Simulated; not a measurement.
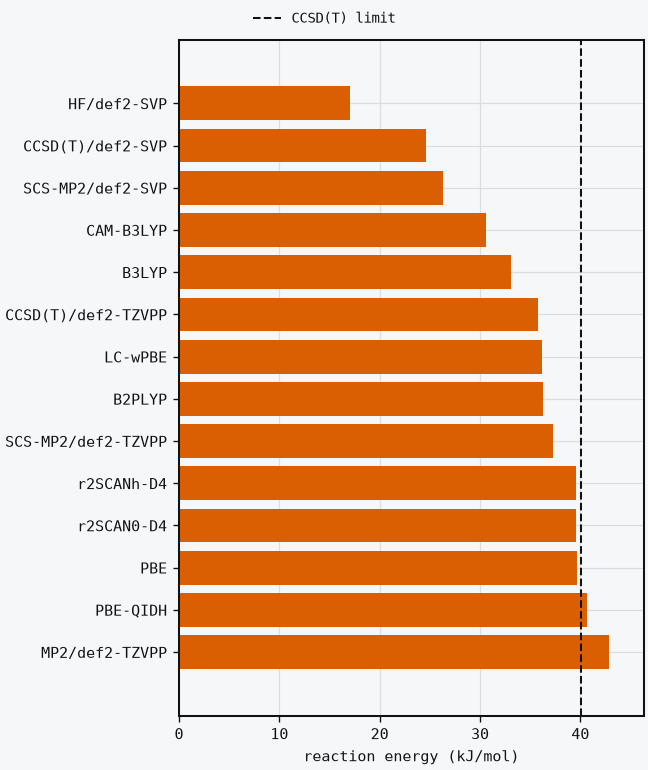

Electronic reaction energy of CH₆OSSi₂ (CS[Si]O[SiH3]) [singlet] + CH₆B₂O (CBBO) → C₂H₈B₂O (CBBOC) + Si₂H₄SO ([SiH3]O[Si]S) [singlet] (SMILES in brackets) at several levels (functionals in def2-TZVPP unless a basis is named), isolated molecules at PBE0-D4 triple-zeta geometries, minima by their frequencies, no zero-point or thermal terms. The line is frozen-core CCSD(T) at the basis limit (MP2 extrapolated from triple and quadruple zeta, plus CCSD(T) less MP2 in a smaller set). B2PLYP and PBE-QIDH hold a correlation term that converges slowly with the basis, so part of the distance to the limit is basis error. No dispersion term is added to CAM-B3LYP, B3LYP, LC-wPBE, B2PLYP, PBE and PBE-QIDH. The distance of HF/def2-SVP, CCSD(T)/def2-SVP, SCS-MP2/def2-SVP, CCSD(T)/def2-TZVPP, SCS-MP2/def2-TZVPP and MP2/def2-TZVPP to the limit includes basis error. The limit lies 4.3 kJ/mol from CCSD(T)/def2-TZVPP, so the line itself is uncertain by a part of that.

### What range do the values span, the line included?

From 17.1 kJ/mol (HF/def2-SVP) to 42.9 kJ/mol (MP2/def2-TZVPP).

### Give the values.

```tsv
level	kJ/mol	less CCSD(T) limit
HF/def2-SVP	17.1	−23.0
CCSD(T)/def2-SVP	24.6	−15.4
SCS-MP2/def2-SVP	26.3	−13.7
CAM-B3LYP	30.6	−9.4
B3LYP	33.1	−6.9
CCSD(T)/def2-TZVPP	35.7	−4.3
LC-wPBE	36.2	−3.8
B2PLYP	36.3	−3.7
SCS-MP2/def2-TZVPP	37.2	−2.8
r2SCANh-D4	39.5	−0.5
r2SCAN0-D4	39.5	−0.5
PBE	39.6	−0.4
PBE-QIDH	40.6	0.6
MP2/def2-TZVPP	42.9	2.9
CCSD(T) limit	40.0	0.0
```

Caveats: one conformer of each flexible molecule.
